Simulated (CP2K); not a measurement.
# Tetrahydrofuran: bond lengths and angles

Tetrahydrofuran (C₄H₈O), its geometry optimised with PBE in CP2K. Hydrogen atoms carry no label.

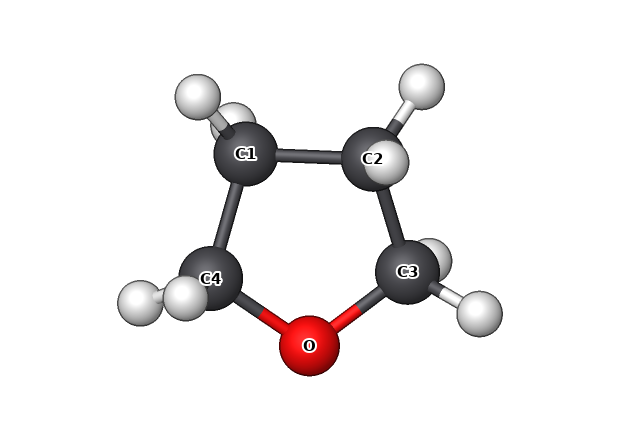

The atoms other than hydrogen don't lie in one plane. Among the bonds without hydrogen the shortest is a C–O bond with 1.447 Å, the longest a C–C bond with 1.536 Å.

```
 bond  length (Å)
C1–C2       1.536
C1–C4       1.530
C2–C3       1.529
 C3–O       1.447
 O–C4       1.448
```

```
   angle  degrees
C2–C1–C4    101.8
C1–C2–C3    101.6
 C2–C3–O    106.2
 C3–O–C4    109.3
 C1–C4–O    106.4
```

Measured cost: 3.3 min on 4 threads of Intel Xeon Platinum 8259CL at 2.50GHz (Skylake/Cascade Lake), shared host (CP2K, relaxation, PBE, C4H8O, 13 atoms, basis TZV2P-MOLOPT).
